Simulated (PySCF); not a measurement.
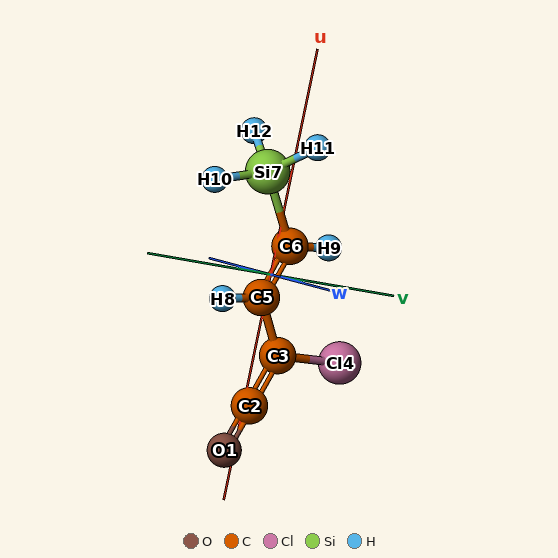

The lines u, v and w are the principal axes of the static dipole polarisability. Computed geometry: GFN2-xTB optimisation. No frequency run is at hand to confirm it as a minimum. Computed with CAM-B3LYP/def2-SVPD (PySCF 2.14.0).

### Along which axis is the molecule most polarisable, and along which least?

Most along u (close to the long direction O1···Si7), least along w.

### Give the three principal values.

u 142.8, v 87.6, w 63.5 bohr³; mean 98.0, anisotropy 70.4 bohr³.

The geometry is semi-empirical. Around Si such bond lengths and angles can be off by a tenth of an ångström or more and by several degrees, and values that hang on the shape move with them.

Run time: the TDDFT CAM-B3LYP/def2-SVPD run behind this (12 atoms in its input) took 25 s of wall time on one thread of AMD EPYC 7R43, with a peak memory of 0.87 GiB. The host was shared with other jobs, which can slow a run.
